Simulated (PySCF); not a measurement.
# C7H6O5SW (SMILES C[S](C)->[W](<-[C-]#[O+])(<-[C-]#[O+])(<-[C-]#[O+])(<-[C-]#[O+])<-[C-]#[O+]): what the fields show

Input

```
{"job": {"kind": "uv", "xc": "CAM-B3LYP", "basis": "def2-SVPD", "ip": false, "nstates": 10}, "charge": 0, "multiplicity": 1}
W      0.534591    -0.026672    -1.112687
S      0.363584    -0.006380     1.464351
C     -0.760987    -1.337139     1.943240
C     -0.645628     1.418450     1.929786
H     -1.710458    -1.260744     1.395062
H     -0.934823    -1.299822     3.027981
H     -0.266696    -2.283002     1.686007
H     -1.594975     1.420093     1.375829
H     -0.829315     1.401048     3.013607
H     -0.071012     2.317300     1.671887
C      0.677203    -0.048287    -3.108931
O      0.749977    -0.062575    -4.257005
C      2.595198    -0.056474    -0.963665
O      3.738073    -0.070298    -0.903488
C     -1.515405     0.002246    -1.226149
O     -2.662665     0.014940    -1.267009
C      0.573574     2.031445    -1.151102
O      0.595377     3.177417    -1.181434
C      0.517034    -2.085502    -1.113150
O      0.509782    -3.231903    -1.123791
```

Launched as:

```sh
OMP_NUM_THREADS=2 python probes_run.py task.json out
```

Geometry: PBE0-D3(BJ)/def2-SVP; core potentials replace the inner electrons of W.

Computed with CAM-B3LYP/def2-SVPD, SCF density, gas phase, scalar-relativistic core potentials on the heavy atoms (PySCF).

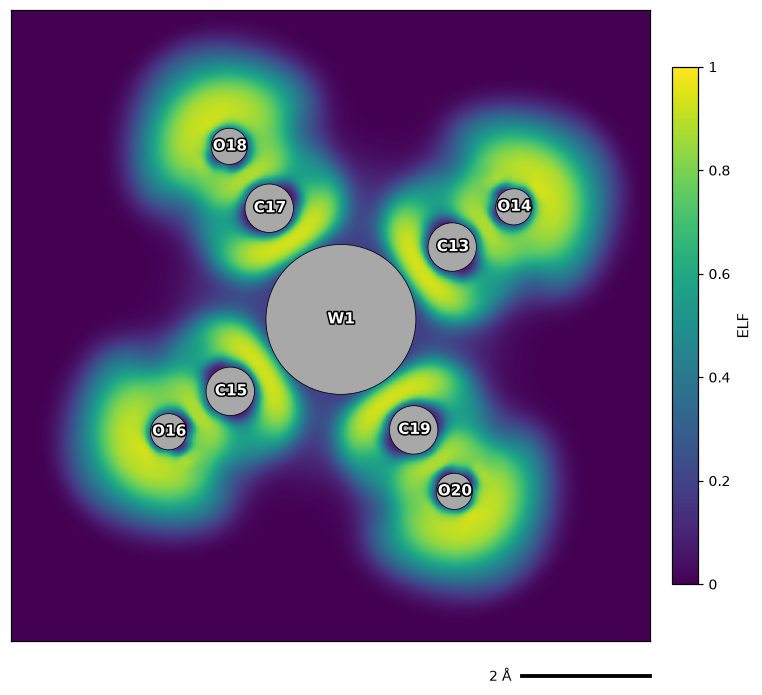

Figure 1. ELF on the plane of atoms C15, W1 and C19. Grey discs cover the atomic cores.

**Read the bonding off the picture.**

Atoms in the plane: W, C and O. C–O (1.14 Å): the ELF peaks at about 0.85 between the atoms: a multiple bond. C–W (2.05 Å): the ELF peaks at about 0.95 in the valence shell of C, 0.6 Å from its nucleus, and is about 0.15 at the midpoint. The ELF also peaks beside O20, O16, O14 and O18, away from the bonds: lone-pair regions.

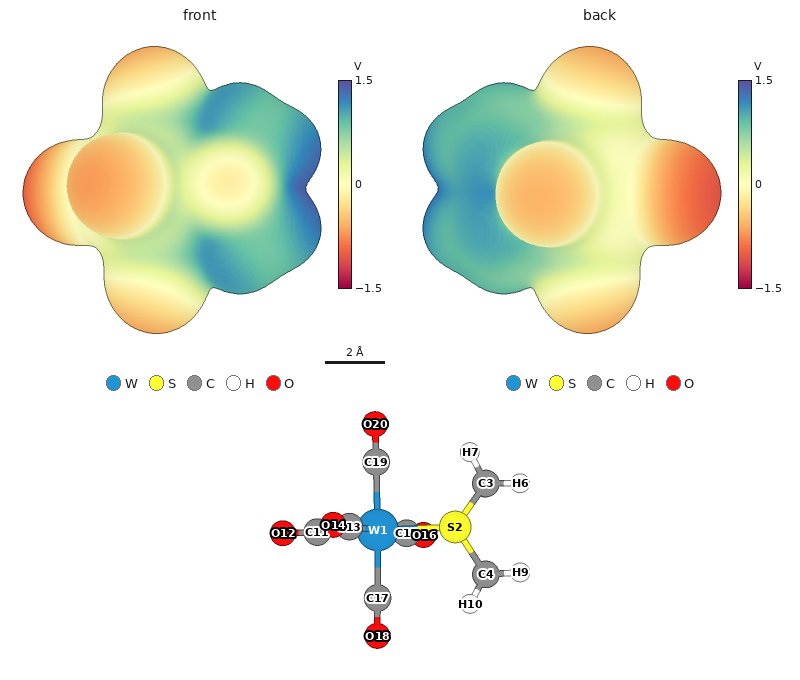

Figure 2. The electrostatic potential painted on the density surface at 0.001 e/bohr³, seen from the front and from behind; red is negative and blue positive. The bare structure is drawn below in the same view.

**Describe the electrostatic potential map.**

The most negative region (about −1.0 V) lies over O12, the most positive (about +1.3 V) over H6 and H9. O12 is a likely acceptor of a hydrogen bond.

The TDDFT CAM-B3LYP/def2-SVPD run behind this (20 atoms in its input) took 1.7 min on 2 threads of AMD EPYC 9R45, with a peak memory of 3.3 GiB. The host was shared with other jobs, which can slow a run.
